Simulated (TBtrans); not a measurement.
# Conductance against thickness: layers of Mo in Al(100), on the host's sites

Runs of layers of Mo in Al(100), on the host's sites, by LDA in SIESTA and TBtrans, SZP basis; each point is a run of its own. The atoms stand where they were built, without relaxation. Both spins are treated alike.

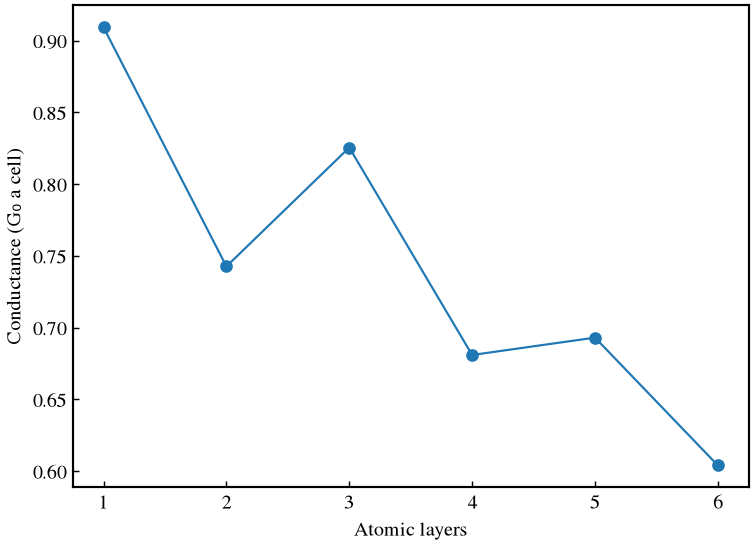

With one layer the conductance is 0.909 G₀ a cell, with six it is 0.604. It rises and falls from point to point rather than steadily; interference in the film and the limited mesh of k-points can both do that. In the plane the film is squeezed or stretched to the host's lattice.

| Atomic layers | Conductance (G₀ a cell) |
| --- | --- |
| 1 | 0.909 |
| 2 | 0.743 |
| 3 | 0.826 |
| 4 | 0.681 |
| 5 | 0.693 |
| 6 | 0.604 |

Unless a measurement is named, the values are calculated.

Measured cost of this study's runs, whether or not they are used above (TBtrans, transmission, LDA, k-mesh 10×10×2, basis SZP, transverse mesh 18×18), all on 2 MPI ranks of Arm Neoverse N1, shared host:

| formula | atoms | wall time |
| --- | --- | --- |
| Al13Mo | 14 | 57 s |
| Al6Mo | 14 | 59 s |
| Al13Mo3 | 16 | 62 s |
| Al3Mo | 16 | 62 s |
| Al13Mo5 | 18 | 64 s |
| Al2Mo | 18 | 64 s |

Each time is that of one step. Some steps read the files of earlier runs, which need not all be listed here.
